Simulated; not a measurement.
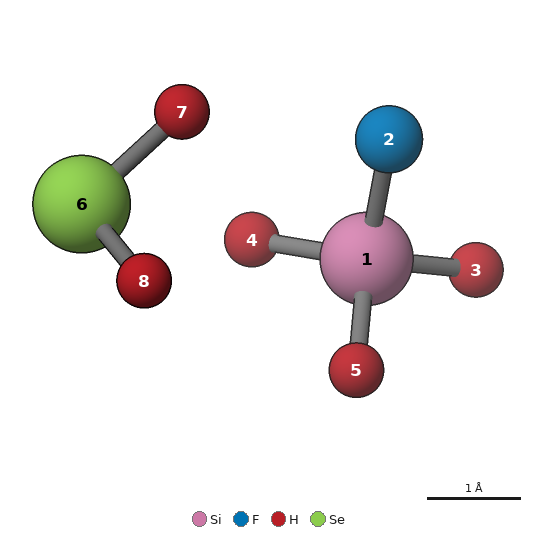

(Drawn from a calculation with the program.)

The atoms are numbered. Geometry: a pair of rigid molecules at a changed separation.

Which atoms are bonded, and how long are the bonds?

```csv
bond,length (Å),order
Si1–F2,1.605,single
Si1–H3,1.483,single
Si1–H4,1.480,single
Si1–H5,1.480,single
Se6–H7,1.467,single
Se6–H8,1.467,single
```

Run time: the PBE-D4/def2-TZVPPD run behind this (8 atoms in its input) took 1.2 s on 4 threads of Intel Xeon Platinum 8488C. The host was shared, and the program was a development build.
